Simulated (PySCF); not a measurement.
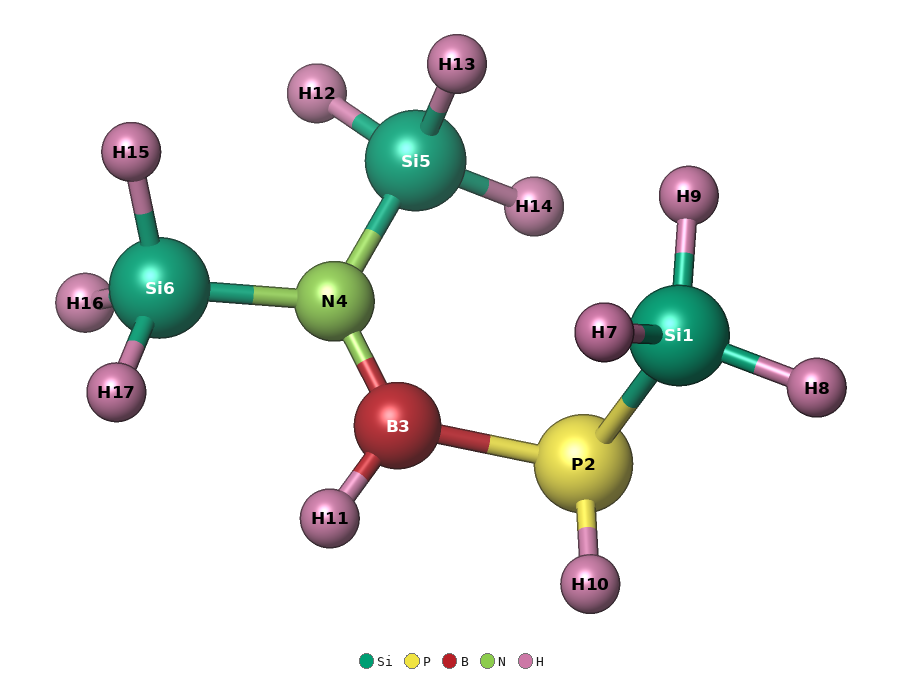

The computed structure is the end point of a PBE0-D3(BJ)/def2-SVP optimisation. No frequency run is at hand to confirm it as a minimum. Properties computed with B3LYP/pcJ-1 indirect spin-spin coupling, non-relativistic, gas phase (PySCF 2.14.0). Isotopes: 11B, 1H, 15N, 31P, 29Si.

Give the spin–spin coupling constants of these pairs, with the number of bonds between them: Si1/H8, P2/H10, P2/H7, P2/H11, B3/Si5, N4/H17, B3/H12, B3/H7, Si6/H12.

| pair | bonds apart | J (Hz) |
| --- | --- | --- |
| Si1, H8 | 1 | −224.3 |
| P2, H10 | 1 | 196.7 |
| P2, H7 | 2 | −3.0 |
| P2, H11 | 2 | 17.0 |
| B3, Si5 | 2 | 0.7 |
| N4, H17 | 2 | −3.5 |
| B3, H12 | 3 | 4.4 |
| B3, H7 | 3 | 3.6 |
| Si6, H12 | 3 | −3.3 |

The B3LYP/pcJ-1 indirect spin-spin coupling run behind this (17 atoms in its input) took 3.1 min on one thread (processor not recorded).
